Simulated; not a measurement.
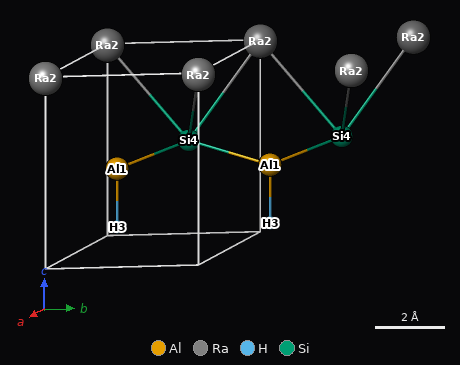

This is the input geometry for a relaxation of crystalline RaAlSiH (built on the BaAlSiH-type type) (coarse preliminary run). Style: ball-and-stick. Shown: the cell of the calculation, repeated 1 × 2 × 1 with one cell outlined, slightly off an axis.

Case: volume 24.963 Å^3/atom.

These are results of DFT PBEsol, scalar-relativistic, plane waves, PAW, not measurements.

Input file:
```yaml
crystal:
  lattice:
    - [4.478164678, 0.0, 0.0]
    - [-2.239082339, 3.8782043735, 0.0]
    - [0.0, 0.0, 5.7494582322]
  atoms:
    - { symbol: Al, position: [0.6666666667, 0.3333333333, 0.4574389469] }
    - { symbol: Ra, position: [0.0, 0.0, -0.0076056741] }
    - { symbol: H, position: [0.6666666667, 0.3333333333, 0.1530463855] }
    - { symbol: Si, position: [0.3333333333, 0.6666666667, 0.5400213416] }
basis:
  ecutwfc: 600
  ecutrho_ratio: 5
kpoints:
  mp_grid: { grid: [6, 6, 4] }
hamiltonian:
  xc: pbesol
scf:
  occupations: { method: gaussian, width: 0.05 }
output:
  forces: true
  stress: true
  eigenvalues: true
relax:
  f_tol: 0.04
  max_steps: 40
  cell: { stress_tol: 0.4, fix: [volume] }
```

Question: Where does the relaxation end?

Answer: The largest move relative to the cell is that of Al1, 0.016 Å along +c. By element the largest moves are Al 0.016 Å, H 0.010 Å, Si 0.008 Å, Ra 0.002 Å. The drawn cell changes at constant volume: a = b 4.478 → 4.498 Å (+0.4 %), c 5.749 → 5.699 Å (−0.9 %). Some distances before and after: Ra2–Si4 4.074 → 4.052 Å, Al1–H3 1.750 → 1.761 Å, Al1–Si4 2.629 → 2.635 Å. The space group stays P3m1 (No. 156). After 1 accepted move (2 points after the start) the energy has fallen by 0.5 meV per atom. The largest force component goes from 0.1 to 0.024 eV/Å. Pressure: −5.09 GPa at the start and −5.26 GPa at the end. The SCF was repeated once at an unchanged geometry on a basis and grid sized afresh for the cell, which shifted the energy by less than 0.05 meV per atom at most. The run took of the order of 30 core-seconds on a shared host.

The structure at the end:

```
CELL_PARAMETERS angstrom
4.49802 0.00000 0.00000
-2.24901 3.89540 0.00000
0.00000 0.00000 5.69882
ATOMIC_POSITIONS crystal
Al 0.66667 0.33333 0.46028
Ra 0.00000 0.00000 0.99279
H 0.66667 0.33333 0.15124
Si 0.33333 0.66667 0.53858
```

After the run, drawn alike:

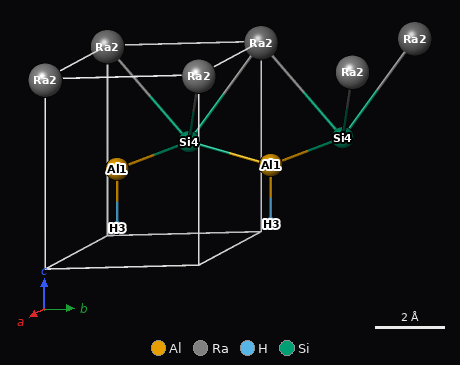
